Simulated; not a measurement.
# Where in k electrons pass: Au(111) / one layer of Al(111) / Au(111)

Electrons pass Au(111) / one layer of Al(111) / Au(111) along the stacking direction (PBEsol). Each point is one wave vector in the plane, which is kept on the way through; one spin is counted, at 0.01 eV from the Fermi level. The mesh has 30 × 30 points. All parts share one lattice in the plane, so those that would have another are stretched or squeezed there. The atoms stand where they were built, without relaxation. Spin–orbit coupling is left out.

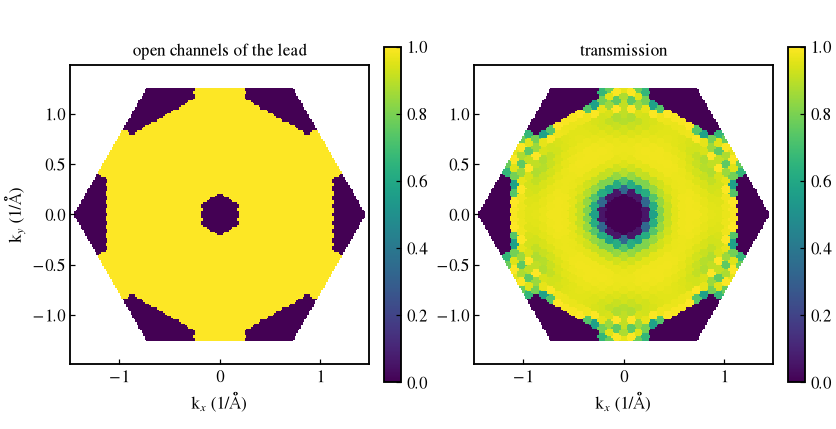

Averaged over the zone the lead offers 0.80 channels a cell and 0.71 passes, 89 %. Over 20 % of the zone the lead has no channel at this energy, so nothing can pass there.

Values given without a source come from calculations.

Run time: 78 s on 4 threads of Arm Neoverse V2, shared host (SCF and transmission, PBEsol, AlAu8, 9 atoms, k-mesh 15×15×2, cutoff 420 eV).
